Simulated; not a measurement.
# Phonon dispersion of BeTe

BeTe in the hexagonal space group P6₃/mmc, with a = 4.030 Å and c = 7.102 Å. The phonons were computed with PBEsol by density-functional perturbation theory on 3 × 3 × 2 wavevectors (a plane-wave cutoff of 420 eV and 9 × 9 × 6 k-points), at the computed lattice constants.

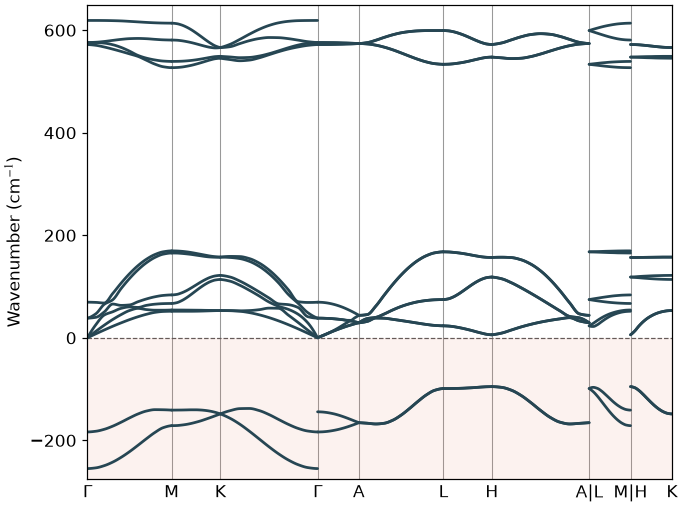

Imaginary frequencies are drawn below zero, as usual. Two branches dip below zero; the softest mode has 255i cm⁻¹, at Γ. In the harmonic approximation the energy therefore falls when the atoms are displaced along that mode, so this structure of BeTe isn't a minimum of the energy with PBEsol. Interpolated over the whole Brillouin zone, roughly 17 % of the modes are imaginary. Vibrations at finite temperature, which this calculation leaves out, can still hold such a structure together.

This is a hypothetical crystal: its structure was drawn up for calculations, not measured. Its layers are held together partly by dispersion forces, which PBEsol leaves out, so spacings and soft modes between them are uncertain.

Measured cost: 5.7 min on 4 threads of Arm Neoverse V1, shared host (DFPT phonons, PBEsol, BeTe, 4 atoms, k-mesh 9×9×6, cutoff 420 eV, q-mesh 3×3×2).
